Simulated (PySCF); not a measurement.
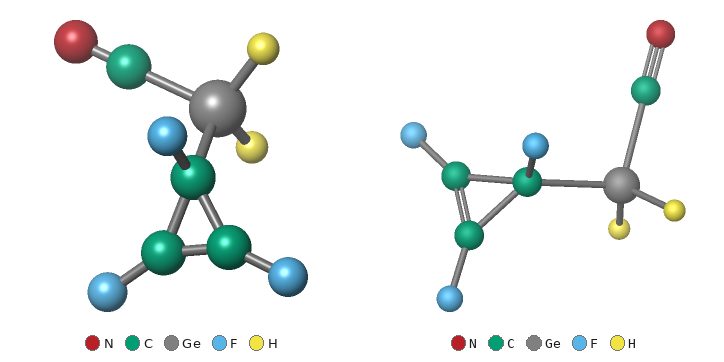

Both panels show the same species.

The geometry was computed by an optimisation with GFN2-xTB. No frequency run is at hand to confirm it as a minimum.

Identify the structure.

Formula C₄H₂F₃GeN. As SMILES it reads `N#[C][GeH2][C]1(F)C(F)=C1F`. Among its groups: nitrile, alkene, C–F bond. The point group is C1. Coordination, clear cases only: 1 C linear; 1 Ge tetrahedral.

The parts below concern this one geometry. Atoms keep their numbers from picture to picture.

**Shape**

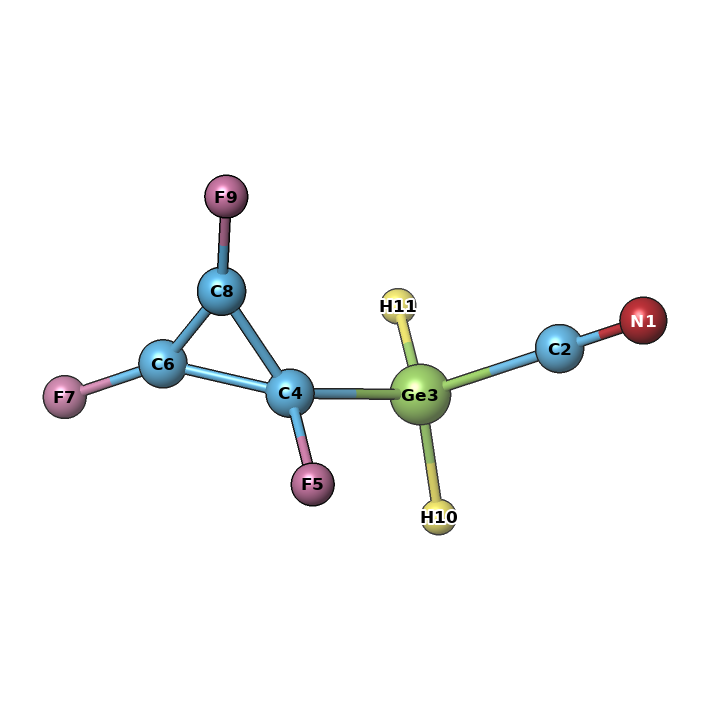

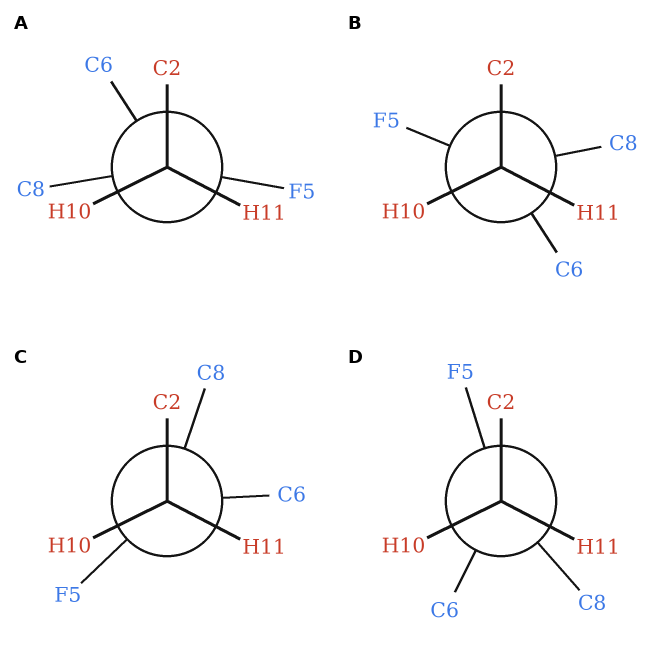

Distant atoms are faded towards the background colour. Bonds that would overlap in a projection are set slightly apart. No frequency run is at hand to confirm it as a minimum.

**Which Newman projection shows the view along Ge3–C4, with Ge3 in front?**

B. The torsion angle C2–Ge3–C4–F5 is −67°, synclinal (gauche).

**Electronic properties**

No frequency run is at hand to confirm it as a minimum. Properties computed with B3LYP/pcJ-1 (pcSseg-1 on Ge), gas phase (PySCF 2.14.0).

Predict the main results.

- dipole moment: 4.09 D
- HOMO energy (Kohn–Sham orbital): −8.30 eV
- LUMO energy (Kohn–Sham orbital): −0.86 eV
- HOMO–LUMO gap: 7.44 eV

**Quadrupole coupling**

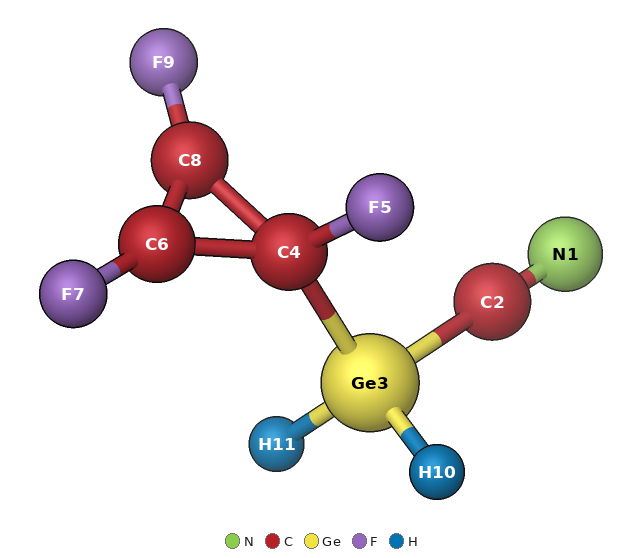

No frequency run is at hand to confirm it as a minimum. Electric field gradients from the ground-state density, B3LYP/pcJ-1 (pcSseg-1 on Ge) (PySCF 2.14.0), non-relativistic apart from any core potentials.

Give the largest field-gradient component, the quadrupole coupling constant and the asymmetry for 14N at N1 (Q = 20.44 mb), 73Ge at Ge3 (Q = −196 mb).

| atom | V_zz (a.u.) | e²qQ/h (MHz) | η |
| --- | --- | --- | --- |
| N1 | −1.149 | −5.52 | 0.02 |
| Ge3 | 1.117 | −51.5 | 0.81 |

**Spin–spin coupling**

No frequency run is at hand to confirm it as a minimum. Method: B3LYP/pcJ-1 (pcSseg-1 on Ge) indirect spin-spin coupling, non-relativistic, gas phase (PySCF 2.14.0). Isotopes: 13C, 19F, 1H, 15N.

Give the spin–spin coupling constants of these pairs, with the number of bonds between them: C4/F5, C6/F7, C8/F9, C4/F9, C6/F9, F7/C8, C2/F5, F5/F9, F5/F7, F5/H10, F5/H11, F7/F9.

```tsv
pair	bonds apart	J (Hz)
C4, F5	1	−352.8
C6, F7	1	−534.5
C8, F9	1	−535.4
C4, F9	2	14.0
C6, F9	2	−33.6
F7, C8	2	−34.3
C2, F5	3	−2.5
F5, F9	3	74.3
F5, F7	3	75.9
F5, H10	3	−3.6
F5, H11	3	33.2
F7, F9	3	−4.6
```

Density functionals are unreliable for couplings to fluorine, so those rows may be far off.

The geometry is semi-empirical. Around Ge such bond lengths and angles can be off by a tenth of an ångström or more and by several degrees, and values that hang on the shape move with them.

The PySCF run behind this (11 atoms in its input) needed 78 s on one thread of Arm Neoverse V1, with a peak memory of 1.1 GiB. The host was shared, so the time is rough.
